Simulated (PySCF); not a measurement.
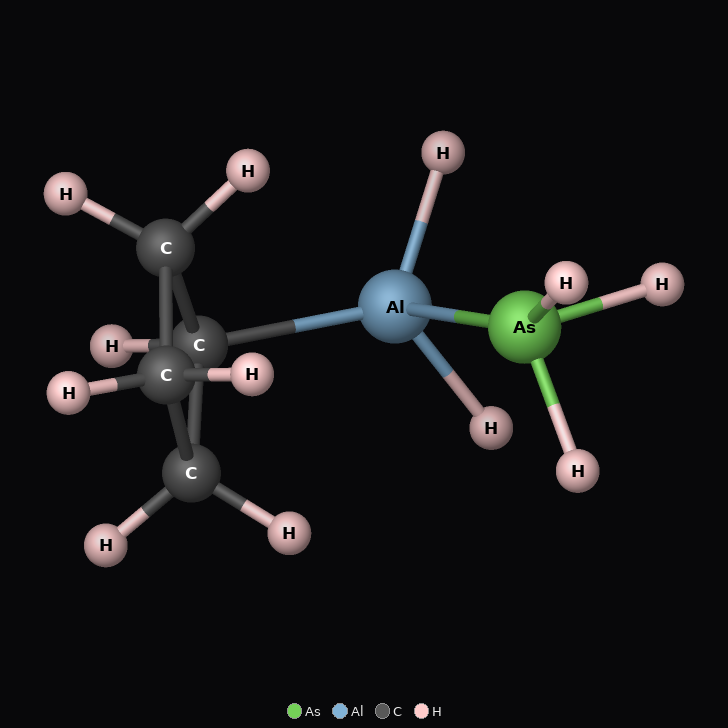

The geometry was computed by an optimisation with GFN2-xTB. No frequency run is at hand to confirm it as a minimum. Level of theory: CAM-B3LYP/def2-SVPD, gas phase (PySCF 2.14.0). Excitations: vertical, linear response.

Computed properties:

The species is C4H12AlAs (`[AsH3+][AlH2-][CH]1CCC1`).
- dipole moment: 2.56 D
- HOMO energy (Kohn–Sham orbital): −8.06 eV
- LUMO energy (Kohn–Sham orbital): 0.03 eV
- HOMO–LUMO gap: 8.09 eV
- mean static polarisability: 106.2 bohr³
- lowest vertical singlet excitation: 5.16 eV
- its oscillator strength: 0.001
- brightest of the 8 lowest singlets: 7.03 eV
- its oscillator strength: 0.09

The geometry is semi-empirical. Around Al, As such bond lengths and angles can be off by a tenth of an ångström or more and by several degrees, and values that hang on the shape move with them.

Timing: the TDDFT CAM-B3LYP/def2-SVPD run behind this (18 atoms in its input) took 1.8 min on one thread of Arm Neoverse N1, with a peak memory of 1.2 GiB. The host was shared with other jobs.
